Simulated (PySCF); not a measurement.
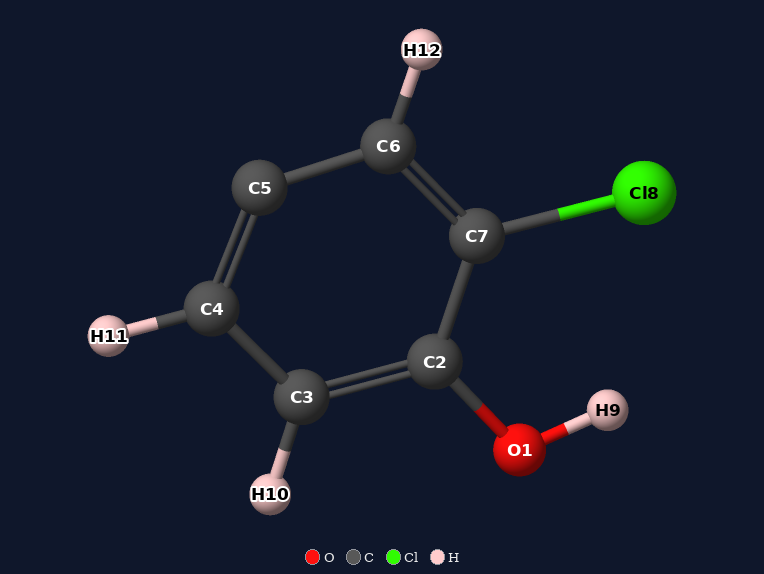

The species is neutral and a spin doublet. The computed structure is the end point of a GFN2-xTB optimisation. No frequency run is at hand to confirm it as a minimum. Level of theory: UKS B3LYP, pcH-1 on C Cl H O, non-relativistic (PySCF 2.14.0).

Give the isotropic hyperfine couplings (Fermi-contact term alone) of O1, C2, C3, C4, C5, C6, C7, Cl8, H9, H10, H11, H12.

| atom | isotope | a_iso (MHz) |
| --- | --- | --- |
| O1 | 17O | −0.3 |
| C2 | 13C | −8.0 |
| C3 | 13C | 57.7 |
| C4 | 13C | 15.4 |
| C5 | 13C | 416.1 |
| C6 | 13C | 22.0 |
| C7 | 13C | 80.1 |
| Cl8 | 35Cl | 2.4 |
| H9 | 1H | 0.5 |
| H10 | 1H | 16.8 |
| H11 | 1H | 54.4 |
| H12 | 1H | 60.1 |

The PySCF run behind this (12 atoms in its input) took 59 s of wall time on one thread of Intel Xeon at 2.6 GHz, with a peak memory of 0.91 GiB. The host was shared with other jobs, which can slow a run.
